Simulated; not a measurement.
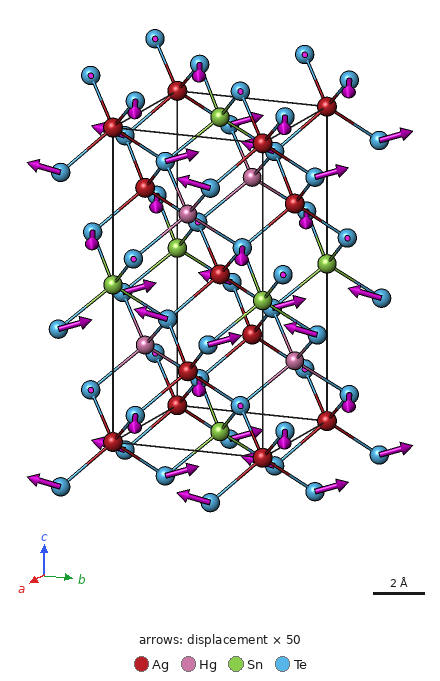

This is a relaxation of solid Ag2SnHgTe4 (built on the kesterite type). The starting structure is drawn; purple arrows show the displacements (the part carried along by the change of the cell is left out), magnified 50 times.

A ball-and-stick model of the conventional cell (2 times the calculation's cell), seen slightly off an axis. Lengths and directions refer to the drawn axes.

These are results of an electronic-structure code, DFT, r2SCAN+rVV10, plane waves, PAW, not measurements.

The input:
```yaml
crystal:
  lattice:
    - [-3.2084254277, 3.2084254277, 6.3889941506]
    - [3.2084254277, -3.2084254277, 6.3889941506]
    - [3.2084254277, 3.2084254277, -6.3889941506]
  atoms:
    - { symbol: Ag, position: [0.0, 0.0, 0.0] }
    - { symbol: Ag, position: [0.75, 0.25, 0.5] }
    - { symbol: Hg, position: [0.25, 0.75, 0.5] }
    - { symbol: Sn, position: [0.5, 0.5, 0.0] }
    - { symbol: Te, position: [0.1159992679, 0.6221937214, 0.9883748405] }
    - { symbol: Te, position: [0.3778062786, 0.366181119, 0.4938055464] }
    - { symbol: Te, position: [0.633818881, 0.1276244274, 0.0116251595] }
    - { symbol: Te, position: [0.8723755726, 0.8840007321, 0.5061944536] }
kpoints:
  mp_grid: { grid: [6, 6, 6] }
hamiltonian:
  xc: r2scan
  dispersion: rvv10
scf:
  occupations: { method: fermi_dirac, width: 0.03 }
relax:
  f_tol: 0.01
  cell: {}
  max_steps: 120
```

Run as
```bash
dft run input.yaml --threads 4 --pin off --max-ram 4608MiB --backend cpu --events-out ev --progress --plain --runs-dir out
```

Q: Atoms of which element are displaced furthest, and by how much?

A: Tellurium: up to 0.028 Å, against 0.000 Å for tin.

Q: What did the optimiser do to the structure, and how much energy did it gain?

A: The largest moves relative to the cell, 0.028 Å, are those of Te5, Te6, Te7 and Te8. Te5 goes roughly along [−1 3 1]. Sn and Ag and Hg stay in place. The volume changes by +1.4 %, with a = b 6.417 → 6.454 Å (+0.6 %), c 12.778 → 12.803 Å (+0.2 %). Some distances before and after: Ag1–Te5 2.753 → 2.781 Å, Ag2–Te5 2.731 → 2.757 Å, Sn4–Te5 2.799 → 2.786 Å, Hg3–Te5 2.817 → 2.826 Å. The space group stays I-4 (No. 82). Over 3 accepted moves (4 points after the start) the energy falls by 2.0 meV per atom. Largest force component: 0.16 eV/Å at the start, 0.002 eV/Å at the end. Pressure: 0.52 GPa at the start and 0.00 GPa at the end. The SCF was repeated once at an unchanged geometry on a basis and grid sized afresh for the cell, which shifted the energy by 0.1 meV per atom at most.

The r2SCAN+rVV10 relaxation behind this (8 atoms in its input) took 3.4 min on 4 threads of Arm Neoverse V2, with a peak memory of 2.5 GiB. The host was shared, and the program was a development build.
